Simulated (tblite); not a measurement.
Energy and gradient calculation of C3H2ClN

The run: energy and gradient calculation of C3H2ClN, multiplicity 3. Method and program: GFN1-xTB, U-SCC (tblite 0.8.0).

The geometry is that of the parent species in another charge or spin state. The geometry comes from this level: GFN2-xTB.

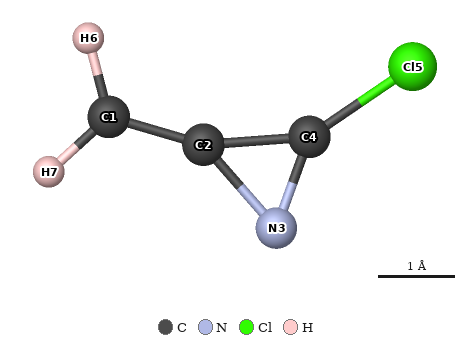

Fig. 1: The input geometry (ball-and-stick view, seen on its broad side; atoms are numbered from 1 in the order of the input).

Input (script.py)
```python
import json
import numpy as np
from ase import Atoms
from tblite.ase import TBLite
from ase.units import Hartree
from ase.units import Debye

molecule = Atoms(
    symbols=["C", "C", "N", "C", "Cl", "H", "H"],
    positions=[
        [0.519480, -0.227750, 1.176320],
        [0.130780, -0.152550, -0.066830],
        [0.266920, -0.654930, -1.436020],
        [-0.577160, 0.281450, -1.198930],
        [-1.707890, 1.270050, -1.886830],
        [0.092780, 0.412250, 1.928920],
        [1.275090, -0.928530, 1.483370],
    ],
)
start = molecule.get_positions()

molecule.calc = TBLite(
    method="GFN1-xTB",
    multiplicity=3,
    accuracy=0.1,
    spin_polarization=1.0,
    verbosity=0,
)
print(f"Potential energy: {molecule.get_potential_energy() / Hartree:.6f} Eh")
print(f"Dipole: {np.linalg.norm(molecule.get_dipole_moment()) / Debye:.4f} D")
for a, q in zip(molecule, molecule.get_charges()):
    print(f"{a.symbol}{a.index + 1} {q:+.4f}")
print("Forces (eV/angstrom):")
for a, F in zip(molecule, molecule.get_forces()):
    print(f"{a.symbol:<2} {F[0]:11.6f} {F[1]:11.6f} {F[2]:11.6f}")
json.dump(dict(energy=molecule.get_potential_energy(), forces=molecule.get_forces().tolist(), dipole=molecule.get_dipole_moment().tolist(), charges=molecule.get_charges().tolist(),
               symbols=molecule.get_chemical_symbols(), start=start.tolist(), final=molecule.positions.tolist()), open("results.json", "w"))
```

Hardware: 1 thread of Intel Xeon @ 2.70GHz, 189 GiB of memory available, shared host.

Launch command:
```bash
python script.py
```

What the program printed
```
Potential energy: -14.619741 Eh
Dipole: 2.8692 D
C1 -0.0591
C2 +0.1172
N3 -0.3381
C4 +0.1885
Cl5 -0.0187
H6 +0.0500
H7 +0.0602
Forces (eV/angstrom):
C     0.937404   -0.288691    2.584527
C    -2.408508    1.005633   -5.637073
N     5.144081   -5.542355   -0.810115
C    -3.671062    4.738160    3.538442
Cl   -0.146344    0.130177   -0.081606
H    -0.042407    0.097762    0.215075
H     0.186836   -0.140685    0.190750
```

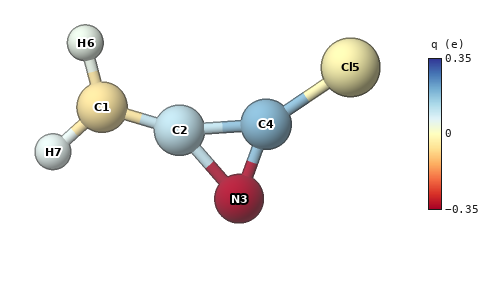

Fig. 2: Mulliken charges, as the colour of each atom (ball-and-stick view, seen on its broad side; atoms are numbered from 1 in the order of the input). By element: C −0.06 to +0.19, N −0.34, Cl −0.02 and H +0.05 to +0.06 e.

Key numbers

```csv
quantity,value
outcome,converged
total energy,−14.619741 hartree
largest force,7.605 eV/Å
dipole moment,2.87 D
peak memory,0.067 GiB
```

Timing: the tblite run behind this (7 atoms in its input) took 0.35 s (wall time) on one thread of Intel Xeon at 2.7 GHz. The machine was shared with other jobs.
